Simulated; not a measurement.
A series of calculations on C2H6FS

## 1. Relaxation

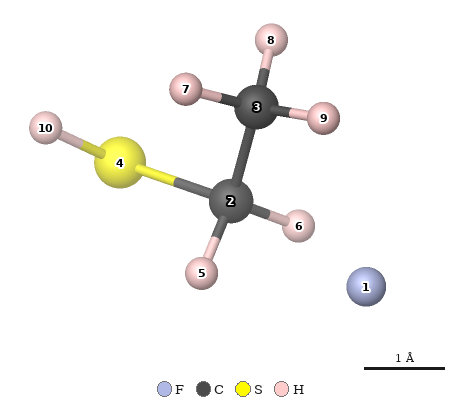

This is the input geometry for a relaxation of C2H6FS (charge −1) (started from a transition state, displaced along its imaginary mode). A ball-and-stick model, seen at a tilt.

Theory: RKS PBE0-D4/def2-TZVPD.

Input
```yaml
crystal:
  periodic: [false, false, false]
  atoms:
    - {symbol: F, position_ang: [-1.093038, -2.217806, -0.116488]}
    - {symbol: C, position_ang: [-0.173712, -0.149437, 0.555656]}
    - {symbol: C, position_ang: [-0.059527, 0.114212, -0.937687]}
    - {symbol: S, position_ang: [0.470795, 1.392501, 1.540878]}
    - {symbol: H, position_ang: [0.425717, -1.027522, 0.928154]}
    - {symbol: H, position_ang: [-1.232178, -0.275095, 0.918644]}
    - {symbol: H, position_ang: [1.001716, 0.229528, -1.175779]}
    - {symbol: H, position_ang: [-0.551517, 1.070988, -1.124158]}
    - {symbol: H, position_ang: [-0.486444, -0.660278, -1.583474]}
    - {symbol: H, position_ang: [1.698188, 1.523010, 0.994154]}
basis:
  gaussian: {orbitals: def2-TZVPD}
total_charge: -1
hamiltonian: {xc: pbe0, dispersion: d4}
relax: {f_tol: 0.005, max_steps: 200}
```

Command:
```bash
dft run in.yaml --threads 4 --pin off --events-out ev --progress --plain --max-ram 9574MiB
```

Question: Predict the outcome.

Answer: The atom that moves furthest after the best rigid fit is F1 (1.13 Å). Largest moves by element: F 1.13 Å, H 0.55 Å, C 0.27 Å, S 0.18 Å. Near-neighbour distances that change, for instance: C2–S4 1.940 → 1.834 Å, C2–H5 1.127 → 1.091 Å, C3–H9 1.095 → 1.130 Å, C2–C3 1.521 → 1.505 Å. Among the angles between lasting bonds that change: C2–C3–H9 115.3° → 106.5°, C3–C2–S4 109.6° → 116.1°, C2–C3–H8 106.6° → 111.0°. Over 13 geometry steps the energy falls by 8.86 kcal/mol. The largest force component goes from 1.2 to 0.0031 eV/Å.

Step by step:

| step | E − E(0), kcal/mol | largest force component, eV/Å |
| --- | --- | --- |
| 0 | 0.00 | 1.2323 |
| 1 | -5.77 | 0.6870 |
| 2 | -7.53 | 0.5997 |
| 3 | -7.91 | 0.1509 |
| 4 | -8.20 | 0.1426 |
| 5 | -8.44 | 0.1950 |
| 6 | -8.63 | 0.2013 |
| 7 | -8.75 | 0.1432 |
| 8 | -8.82 | 0.1099 |
| 9 | -8.85 | 0.0515 |
| 10 | -8.85 | 0.0345 |
| 11 | -8.85 | 0.0131 |
| 12 | -8.86 | 0.0079 |
| 13 | -8.86 | 0.0031 |

The structure at the end:

```xyz
10

F    -1.2457   -2.4626   -1.2064
C    -0.0876    0.0406    0.7315
C    -0.0765    0.0478   -0.7737
S     0.5635    1.5473    1.5507
H     0.4568   -0.8206    1.1203
H    -1.1108   -0.0397    1.1068
H     0.9499    0.1261   -1.1526
H    -0.6474    0.8958   -1.1657
H    -0.5350   -0.9305   -1.1031
H     1.7327    1.5958    0.8920
```

After the run, drawn alike:

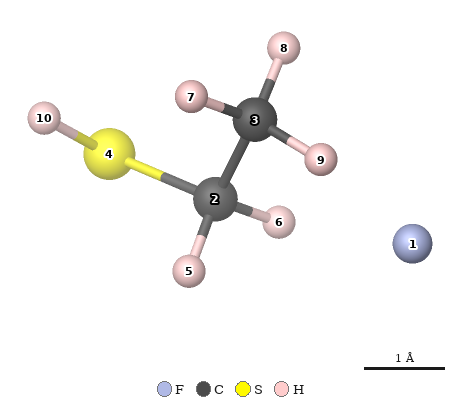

## 2. Relaxation

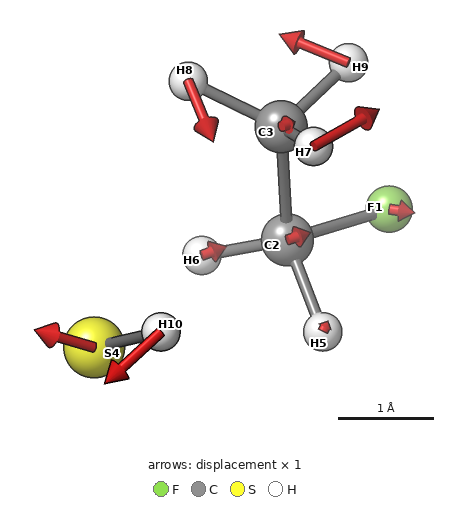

A relaxation of C2H6FS (charge −1) (started from a transition state, displaced along its imaginary mode). The starting structure is drawn; red arrows show the displacements, at their true length. The two geometries are superimposed by the best rigid fit.

Style: ball-and-stick. Shown from a free direction.

Method: RKS PBE0-D4/def2-TZVPD.

Input
```yaml
crystal:
  periodic: [false, false, false]
  atoms:
    - {symbol: F, position_ang: [-0.991385, -1.992492, -0.067284]}
    - {symbol: C, position_ang: [-0.405185, -0.657288, 0.335410]}
    - {symbol: C, position_ang: [-0.077744, 0.072517, -0.958487]}
    - {symbol: S, position_ang: [0.558225, 1.588492, 1.670555]}
    - {symbol: H, position_ang: [0.468324, -0.964320, 0.975356]}
    - {symbol: H, position_ang: [-1.230816, -0.215144, 0.955322]}
    - {symbol: H, position_ang: [0.989484, 0.212085, -1.141747]}
    - {symbol: H, position_ang: [-0.557042, 1.045523, -1.077065]}
    - {symbol: H, position_ang: [-0.477945, -0.633707, -1.688699]}
    - {symbol: H, position_ang: [1.724086, 1.544434, 0.996537]}
basis:
  gaussian: {orbitals: def2-TZVPD}
total_charge: -1
hamiltonian: {xc: pbe0, dispersion: d4}
relax: {f_tol: 0.005, max_steps: 200}
```

Run as
```bash
dft run in.yaml --threads 4 --pin off --events-out ev --progress --plain --max-ram 9574MiB
```

**Describe the change and its energy.**

After 26 accepted moves (30 points after the start) the energy has fallen by 14.1 kcal/mol. The largest force component goes from 1.1 to 0.00051 eV/Å. The line search rejected the trial steps at points 11, 15, 21, 29 of the run, counted from 0. The forces were under the threshold at step 27 (counted from 0), but the run went on from there. H7 moves most after the best rigid fit: 0.96 Å. Largest moves by element: H 0.96 Å, S 0.76 Å, C 0.29 Å, F 0.29 Å. Near-neighbour distances that change, for instance: C2–S4 2.785 → 3.692 Å, F1–C2 1.513 → 1.411 Å, C2–H5 1.126 → 1.091 Å, C2–H6 1.123 → 1.091 Å. Among the angles between lasting bonds that change: C2–C3–H9 100.3° → 111.1°, C2–C3–H8 115.2° → 106.7°, F1–C2–H6 102.1° → 107.5°. Among other motions, groups turn about C2–C3 by about 55°. The run took 93 s on 4 threads of Arm Neoverse V1 (shared host).

## 3. Reaction

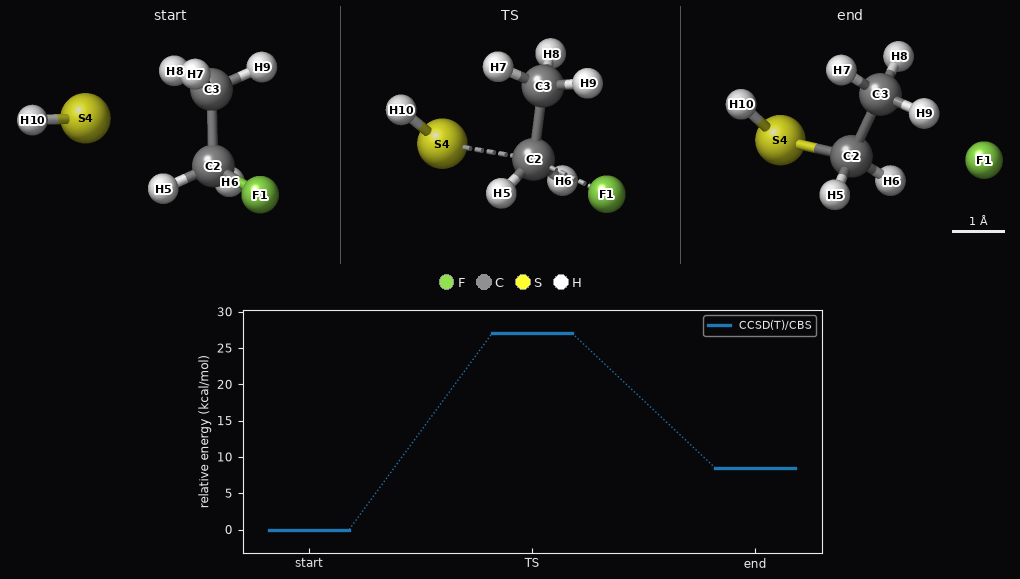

A reaction step of C2H6FS (charge −1), with its energy diagram. A ball-and-stick model, seen at a tilt. Dashed sticks mark bonds that form or break.

Stationary points at PBE0-D4/def2-TZVPD, single-point energies with CCSD(T)/CBS (def2-TZVPPD where no basis is named). The energies are electronic, without zero-point or thermal terms, and both ends are the minima reached downhill from the saddle, with any fragments still in contact. CCSD(T)/CBS stands for a frozen-core estimate: MP2 correlation extrapolated from def2-TZVPPD and def2-QZVPPD, CCSD(T) minus MP2 from the smaller set.

> What happens, and what does it cost?

Counted by bonded pieces, the start holds C₂H₅F + SH and the end holds C₂H₆S + F. From the start over the saddle to the end, a bond forms: C2–S4 (3.69 → 2.36 → 1.83 Å). A bond breaks: F1–C2 (1.41 → 1.94 → 3.37 Å). The saddle has one imaginary mode, 491i cm⁻¹. With CCSD(T)/CBS the barrier is 27.0 kcal/mol from the start and 18.5 kcal/mol from the end, and the end lies 8.5 kcal/mol above the start.
